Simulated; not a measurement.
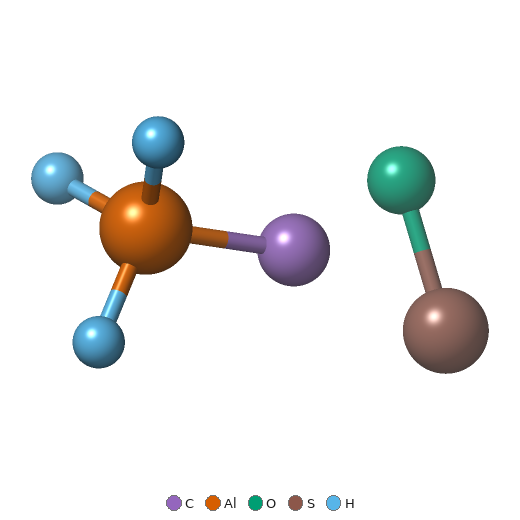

The picture shows the input geometry.

Input file:

```yaml
crystal:
  periodic: [false, false, false]
  atoms:
    - {symbol: C, position_ang: [0.313087, -0.678642, 0.237898]}
    - {symbol: Al, position_ang: [-0.547732, 0.922624, -0.393051]}
    - {symbol: O, position_ang: [1.693524, -1.274039, 1.061214]}
    - {symbol: S, position_ang: [0.683610, -2.711966, 0.640373]}
    - {symbol: H, position_ang: [-1.827513, 0.603333, -1.148440]}
    - {symbol: H, position_ang: [-0.893240, 1.829231, 0.777029]}
    - {symbol: H, position_ang: [0.381358, 1.689755, -1.319713]}
basis:
  gaussian: {orbitals: def2-SVP}
hamiltonian: {xc: pbe, dispersion: d4}
relax: {f_tol: 0.03, max_steps: 250}
```

Command:

```sh
dft run in.yaml --threads 2 --pin off --events-out ev --progress --plain --max-ram 4352MiB
```

Result (its end):

```
873 factors; their error is unknown
mean field -20541.62202813 eV, -754.8906859221 hartree, gradient 1.2e-5 eV, S^2 0.000000; 1 other end points of the search recorded, 0 dependent functions left out
the calculation of the forces begins
reference -20541.62206285 eV, -754.8906871982 hartree; 23, 23 occupied and 56, 56 virtual orbitals, 873 factors
Total energy: -20541.77015020 eV, -754.8961293079 hartree
Atom 0 at     0.365943    -0.661268     0.423809 Å, force     0.006973     0.005421     0.008377 eV/Å
Atom 1 at    -0.679959     0.967930    -0.288804 Å, force    -0.001250     0.000340    -0.002735 eV/Å
Atom 2 at     1.321815    -0.989005     1.185713 Å, force    -0.007191     0.002643    -0.006830 eV/Å
Atom 3 at     0.820777    -2.290179    -0.112669 Å, force     0.001752    -0.007962    -0.002188 eV/Å
Atom 4 at    -1.961408     0.315096    -1.001476 Å, force     0.000536     0.001942     0.002061 eV/Å
Atom 5 at    -0.752077     2.083777     0.857912 Å, force    -0.001766    -0.000978    -0.000299 eV/Å
Atom 6 at     0.688003     0.953944    -1.209174 Å, force     0.000947    -0.001406     0.001615 eV/Å
Dipole moment:     0.195141    -0.522013     0.032396 e Å
```

The run behind this (7 atoms in its input) took 31 s on 2 threads of Arm Neoverse V2. The host was shared, and the program was a development build.
